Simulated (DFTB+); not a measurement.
Si₂H₄OF: geometry relaxation

System: Si₂H₄OF, multiplicity 2.
Method: GFN1-xTB, R-SCC, dispersion built in (DFTB+ 25.1).

The geometry comes from this level: GFN2-xTB.

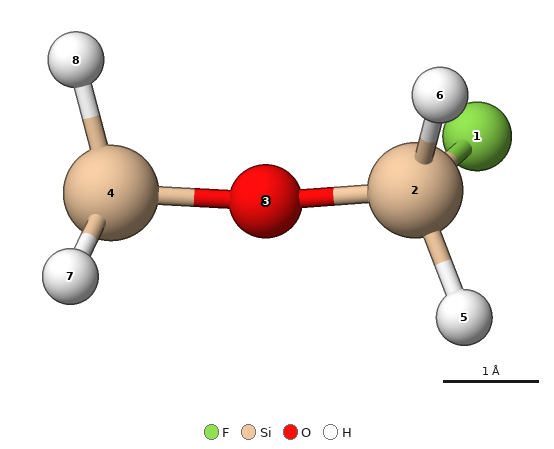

Fig. 1: The structure as given in the input (ball-and-stick view, seen at a tilt; atoms are numbered from 1 in the order of the input). Bond lengths as drawn: F–Si 1.60 Å, H–Si 1.45 to 1.46 Å and O–Si 1.60 to 1.63 Å.

**Key numbers**

```json
{"quantity": "outcome", "value": "converged"}
{"quantity": "Mermin free energy", "value": "−15.874247 hartree"}
{"quantity": "basis functions", "value": "34"}
{"quantity": "largest force", "value": "0.530 eV/Å"}
{"quantity": "dipole moment", "value": "1.21 D"}
{"quantity": "hardware", "value": "1 thread of Intel Xeon @ 2.90GHz (Ice Lake), 32 GiB of memory available, shared host"}
{"quantity": "peak memory", "value": "0.072 GiB"}
```

**Notes**

Settings noted for this run: gtol. These settings are looser than, or depart from, a standard set-up, so the numbers are not reference values for this system. Further notes kept with the run: no spin polarisation.

**Input (dftb_in.hsd)**
```
Geometry = GenFormat {
  8 C
  F Si O H
     1  1      0.048730      1.973920      1.437040
     2  2      0.390950      1.259780      0.042840
     3  3     -0.400890     -0.133900      0.052040
     4  2     -0.860960     -1.695930     -0.020950
     5  4     -0.170610      2.083020     -1.008170
     6  4      1.823750      1.030760      0.057850
     7  4     -0.832250     -2.059590     -1.430500
     8  4      0.001270     -2.458070      0.869850
}

Driver = GeometryOptimisation {
  Optimiser = Rational {}
  MaxSteps = 200
  Convergence = {
    GradElem = 0.01
  }
  AppendGeometries = Yes
}

Hamiltonian = xTB {
  Method = "GFN1-xTB"
  Charge = 0
  SCCTolerance = 1e-08
  Filling = Fermi {
    Temperature [Kelvin] = 300
  }
  SpinPolarisation = Colinear {
    UnpairedElectrons = 1
  }
  SpinConstants = {
    ShellResolvedSpin = No
    F = 0.0
    Si = 0.0
    O = 0.0
    H = 0.0
  }
}

Analysis = {
  PrintForces = Yes
}

Options = {
  WriteResultsTag = Yes
}

ParserOptions = {
  ParserVersion = 14
}
```

Command:
```bash
dftb+ > output.log
```

**The program's output**
```
|  DFTB+ development version (commit: a23bfb2)

Reading input file 'dftb_in.hsd'
Parser version: 14

--------------------------------------------------------------------------------

Processed input in HSD format written to 'dftb_pin.hsd'

Starting initialization...
--------------------------------------------------------------------------------
OpenMP threads:              1
Chosen random seed:          1866415630
Current stacksize:           unlimited
Mode:                        Geometry optimisation relaxation
Self consistent charges:     Yes
SCC-tolerance:                 0.100000E-07
Max. scc iterations:                    100
Shell resolved Hubbard:      Yes
Spin polarisation:           Yes
Nr. of up electrons:            13.000000
Nr. of down electrons:          12.000000
Periodic boundaries:         No
Electronic solver:           Relatively robust
Mixer:                       Broyden mixer
Mixing parameter:                  0.200000
Nr. of chrg. vec. in memory:            100
Max. SCC-cycles:                        100
Max. nr. of geometry steps:             200
tblite library version:      0.3.0
-> parametrization:          GFN1-xTB
-> repulsion:                Yes
-> dispersion:               Yes
-> halogen bonding:          Yes
-> electrostatics:           Yes
   -> isotropic:             Yes
   -> anisotropic:           No
   -> third-order:           Yes
Electronic temperature:              0.950045E-03 H      0.258520E-01 eV
Initial charges:             Set automatically (system chrg:   0.000E+00)
Included shells:             F:  s, p
                            Si:  s, p, d
                             O:  s, p
                             H:  s, s2
Spin coupling constants:     F   1(s)-1(s):   0.000000E+00
                             F   1(s)-2(p):   0.000000E+00
                             F   2(p)-1(s):   0.000000E+00
                             F   2(p)-2(p):   0.000000E+00
                             Si  1(s)-1(s):   0.000000E+00
                             Si  1(s)-2(p):   0.000000E+00
                             Si  1(s)-3(d):   0.000000E+00
                             Si  2(p)-1(s):   0.000000E+00
                             Si  2(p)-2(p):   0.000000E+00
                             Si  2(p)-3(d):   0.000000E+00
                             Si  3(d)-1(s):   0.000000E+00
                             Si  3(d)-2(p):   0.000000E+00
                             Si  3(d)-3(d):   0.000000E+00
                             O   1(s)-1(s):   0.000000E+00
                             O   1(s)-2(p):   0.000000E+00
                             O   2(p)-1(s):   0.000000E+00
                             O   2(p)-2(p):   0.000000E+00
                             H   1(s)-1(s):   0.000000E+00
                             H   1(s)-2(s):   0.000000E+00
                             H   2(s)-1(s):   0.000000E+00
                             H   2(s)-2(s):   0.000000E+00
Extra options:
                             Mulliken analysis
                             Force calculation
Force type                   original

--------------------------------------------------------------------------------

***  Geometry step: 0

 iSCC Total electronic   Diff electronic      SCC error
    1   -0.15778507E+02    0.00000000E+00    0.64836918E+00
    2   -0.15277078E+02   -0.15778507E+02    0.99812743E+00
    3   -0.15899407E+02    0.50142896E+00    0.14723439E+00
    4   -0.15944121E+02   -0.62232891E+00    0.68727113E-01
    5   -0.15952391E+02   -0.44713624E-01    0.10657830E-01
    6   -0.15952445E+02   -0.82707291E-02    0.73277680E-02
    7   -0.15952450E+02   -0.53762479E-04    0.50133129E-02
    8   -0.15952451E+02   -0.46874878E-05    0.34105425E-02
    9   -0.15952477E+02   -0.16393082E-05    0.14176842E-03
   10   -0.15952477E+02   -0.25699467E-04    0.41017188E-03
   11   -0.15952477E+02    0.19246653E-06    0.14481398E-03
   12   -0.15952477E+02   -0.22155235E-06    0.44993457E-04
   13   -0.15952477E+02   -0.30589247E-07    0.88537967E-05
   14   -0.15952477E+02   -0.32424570E-08    0.25042083E-05
   15   -0.15952477E+02   -0.10969892E-09    0.46493925E-06
   16   -0.15952477E+02   -0.10995649E-10    0.26024033E-06
   17   -0.15952477E+02   -0.26290081E-12    0.12391415E-07
   18   -0.15952477E+02   -0.13322676E-12    0.33313161E-08

Total Energy:                      -15.8687994731 H         -431.8120 eV
Extrapolated to 0K:                -15.8687994731 H         -431.8120 eV
Total Mermin free energy:          -15.8687994731 H         -431.8120 eV
Force related energy:              -15.8687994731 H         -431.8120 eV

total energy  -1.5868799E+01 H       energy change -1.5868799E+01 H
gradient norm  5.0741042E-02 H/a0    max. gradient  3.1367835E-02 H/a0
step length    0.0000000E+00 a0      max. step      0.0000000E+00 a0

--------------------------------------------------------------------------------

***  Geometry step: 1

 iSCC Total electronic   Diff electronic      SCC error
    1   -0.15952501E+02    0.00000000E+00    0.60660529E-02
    2   -0.15952555E+02   -0.23533674E-04    0.27963639E-02
    3   -0.15952574E+02   -0.54812638E-04    0.11503737E-02
    4   -0.15952574E+02   -0.18624676E-04    0.84598086E-03
    5   -0.15952574E+02   -0.33032006E-06    0.21380934E-03
    6   -0.15952574E+02   -0.46555691E-07    0.10238161E-03
    7   -0.15952574E+02   -0.18595525E-08    0.14473433E-04
    8   -0.15952574E+02   -0.13856436E-08    0.33720546E-05
    9   -0.15952574E+02   -0.10661694E-10    0.74766142E-06
   10   -0.15952574E+02   -0.70912165E-11    0.16597392E-06
   11   -0.15952574E+02   -0.70166095E-12    0.70966001E-07
   12   -0.15952574E+02    0.35527137E-14    0.93384799E-08

Total Energy:                      -15.8708698798 H         -431.8683 eV
Extrapolated to 0K:                -15.8708698798 H         -431.8683 eV
Total Mermin free energy:          -15.8708698798 H         -431.8683 eV
Force related energy:              -15.8708698798 H         -431.8683 eV

total energy  -1.5870870E+01 H       energy change -2.0704067E-03 H
gradient norm  3.3588981E-02 H/a0    max. gradient  2.2755488E-02 H/a0
step length    5.0611070E-02 a0      max. step      3.1287487E-02 a0

--------------------------------------------------------------------------------

***  Geometry step: 2

 iSCC Total electronic   Diff electronic      SCC error
    1   -0.15950896E+02    0.00000000E+00    0.14590458E-01
    2   -0.15951045E+02    0.16784323E-02    0.97718306E-02
    3   -0.15951087E+02   -0.14869825E-03    0.43213200E-02
    4   -0.15951088E+02   -0.42159748E-04    0.18598152E-02
    5   -0.15951089E+02   -0.12085207E-05    0.50692216E-03
    6   -0.15951089E+02   -0.49309462E-06    0.24596056E-03
    7   -0.15951089E+02   -0.16832225E-09    0.20311080E-04
    8   -0.15951089E+02   -0.73354478E-08    0.77008648E-05
    9   -0.15951089E+02   -0.18287594E-09    0.89327763E-06
   10   -0.15951089E+02   -0.48620663E-10    0.80362428E-06
   11   -0.15951089E+02   -0.35171865E-12    0.14230002E-06
   12   -0.15951089E+02   -0.18829382E-12    0.72491219E-08

Total Energy:                      -15.8730132394 H         -431.9267 eV
Extrapolated to 0K:                -15.8730132394 H         -431.9267 eV
Total Mermin free energy:          -15.8730132394 H         -431.9267 eV
Force related energy:              -15.8730132394 H         -431.9267 eV

total energy  -1.5873013E+01 H       energy change -2.1433597E-03 H
gradient norm  2.1103130E-02 H/a0    max. gradient  1.1447957E-02 H/a0
step length    1.0513107E-01 a0      max. step      6.9000384E-02 a0

--------------------------------------------------------------------------------

***  Geometry step: 3

 iSCC Total electronic   Diff electronic      SCC error
    1   -0.15949554E+02    0.00000000E+00    0.81779014E-02
    2   -0.15949562E+02    0.15349564E-02    0.58631545E-02
    3   -0.15949564E+02   -0.82204940E-05    0.18524765E-02
    4   -0.15949564E+02   -0.16861242E-05    0.56915591E-03
    5   -0.15949564E+02   -0.56673140E-06    0.29424984E-03
    6   -0.15949564E+02   -0.38306451E-07    0.68838676E-04
    7   -0.15949564E+02   -0.37038657E-08    0.21687207E-04
    8   -0.15949564E+02   -0.51976023E-09    0.31414714E-05
    9   -0.15949564E+02   -0.25040769E-09    0.13718236E-05
   10   -0.15949564E+02   -0.97397646E-11    0.20719824E-06
   11   -0.15949564E+02   -0.40678572E-12    0.77743358E-07
   12   -0.15949564E+02   -0.24868996E-13    0.12932586E-08

Total Energy:                      -15.8735930122 H         -431.9424 eV
Extrapolated to 0K:                -15.8735930122 H         -431.9424 eV
Total Mermin free energy:          -15.8735930122 H         -431.9424 eV
Force related energy:              -15.8735930122 H         -431.9424 eV

total energy  -1.5873593E+01 H       energy change -5.7977280E-04 H
gradient norm  1.9180797E-02 H/a0    max. gradient  1.0402252E-02 H/a0
step length    4.9302416E-02 a0      max. step      3.6053422E-02 a0

--------------------------------------------------------------------------------

***  Geometry step: 4

 iSCC Total electronic   Diff electronic      SCC error
    1   -0.15947224E+02    0.00000000E+00    0.11203839E-01
    2   -0.15947233E+02    0.23403834E-02    0.83226141E-02
    3   -0.15947235E+02   -0.90285379E-05    0.20669276E-02
    4   -0.15947236E+02   -0.26547555E-05    0.48095947E-03
    5   -0.15947236E+02   -0.79885252E-06    0.35474924E-03
    6   -0.15947236E+02   -0.14513584E-06    0.12917648E-03
    7   -0.15947236E+02   -0.41183661E-08    0.26916328E-04
    8   -0.15947236E+02   -0.12885941E-08    0.59942789E-05
    9   -0.15947236E+02   -0.38036063E-09    0.30431109E-05
   10   -0.15947236E+02   -0.42453152E-10    0.14653689E-06
   11   -0.15947236E+02   -0.58086869E-12    0.55572910E-07
   12   -0.15947236E+02   -0.24868996E-13    0.26956973E-08

Total Energy:                      -15.8742467911 H         -431.9602 eV
Extrapolated to 0K:                -15.8742467911 H         -431.9602 eV
Total Mermin free energy:          -15.8742467911 H         -431.9602 eV
Force related energy:              -15.8742467911 H         -431.9602 eV

total energy  -1.5874247E+01 H       energy change -6.5377881E-04 H
gradient norm  1.5574534E-02 H/a0    max. gradient  8.7321410E-03 H/a0
step length    7.4090708E-02 a0      max. step      5.0653792E-02 a0

Geometry converged

--------------------------------------------------------------------------------
--------------------------------------------------------------------------------
SCC                                    +       0.08 ( 75.5%)       0.08 ( 75.0%)
Post-SCC processing                    +       0.02 ( 15.4%)       0.02 ( 14.8%)
--------------------------------------------------------------------------------
Missing                                +       0.01 (  9.0%)       0.01 ( 10.2%)
Total                                  =       0.10 (100.0%)       0.11 (100.0%)
--------------------------------------------------------------------------------
```

**Trajectory as extended XYZ (Å, eV, eV/Å), 5 frames, from step=0 to step=4**
```
8
Properties=species:S:1:pos:R:3 step=0 energy=-431.81203
F     0.0487    1.9739    1.4370
Si    0.3910    1.2598    0.0428
O    -0.4009   -0.1339    0.0520
Si   -0.8610   -1.6959   -0.0209
H    -0.1706    2.0830   -1.0082
H     1.8237    1.0308    0.0578
H    -0.8323   -2.0596   -1.4305
H     0.0013   -2.4581    0.8699
8
Properties=species:S:1:pos:R:3 step=1 energy=-431.86837
F     0.0507    1.9739    1.4329
Si    0.3965    1.2763    0.0476
O    -0.4007   -0.1406    0.0499
Si   -0.8750   -1.7039   -0.0176
H    -0.1691    2.0826   -1.0066
H     1.8214    1.0316    0.0575
H    -0.8285   -2.0611   -1.4313
H     0.0048   -2.4590    0.8677
8
Properties=species:S:1:pos:R:3 step=2 energy=-431.92669
F     0.0545    1.9781    1.4282
Si    0.4044    1.3026    0.0553
O    -0.3934   -0.1483    0.0440
Si   -0.9116   -1.7230   -0.0088
H    -0.1657    2.0831   -1.0035
H     1.8168    1.0344    0.0566
H    -0.8184   -2.0656   -1.4325
H     0.0135   -2.4613    0.8607
8
Properties=species:S:1:pos:R:3 step=3 energy=-431.94247
F     0.0558    1.9841    1.4306
Si    0.4058    1.3077    0.0560
O    -0.3873   -0.1523    0.0402
Si   -0.9306   -1.7295   -0.0037
H    -0.1640    2.0848   -1.0026
H     1.8153    1.0364    0.0561
H    -0.8124   -2.0688   -1.4316
H     0.0175   -2.4623    0.8551
8
Properties=species:S:1:pos:R:3 step=4 energy=-431.96026
F     0.0576    1.9961    1.4365
Si    0.4042    1.3071    0.0562
O    -0.3762   -0.1597    0.0340
Si   -0.9574   -1.7348    0.0038
H    -0.1616    2.0892   -1.0020
H     1.8142    1.0404    0.0553
H    -0.8029   -2.0747   -1.4277
H     0.0221   -2.4636    0.8439
```

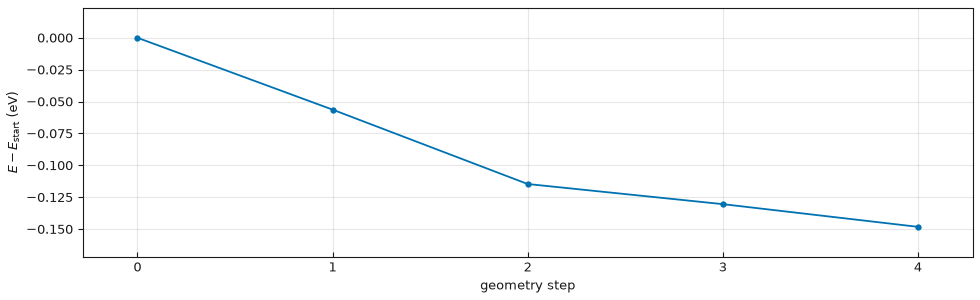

Fig. 2: Progress of the relaxation, step by step (steps are counted from 0).

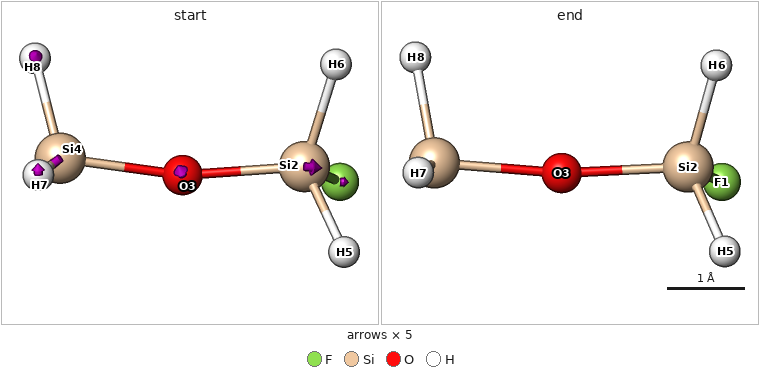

Fig. 3: Before (left) and after (right) the relaxation, at one scale (ball-and-stick view, seen at a tilt). The pink arrows give the displacements, magnified 5 times. After 4 geometry steps the energy has fallen by 0.148 eV. The largest move after the best rigid fit is that of Si4, 0.11 Å. By element the largest moves are Si 0.11 Å, O 0.04 Å, H 0.03 Å, F 0.02 Å. Distances before and after: Si2–O3 1.603 → 1.662 Å, O3–Si4 1.630 → 1.679 Å, Si4–H7 1.456 → 1.479 Å, F1–Si2 1.603 → 1.581 Å. Among the angles that change: Si2–O3–Si4 166.5° → 172.2°, H7–Si4–H8 116.8° → 111.5°, O3–Si4–H8 107.9° → 102.8°. (Atoms are counted from 1 in the order of the input.)

Run time: the DFTB+ run behind this (8 atoms in its input) took 0.16 s on one thread of Intel Xeon Platinum 8375C (Ice Lake). The machine was shared, so the time is rough.
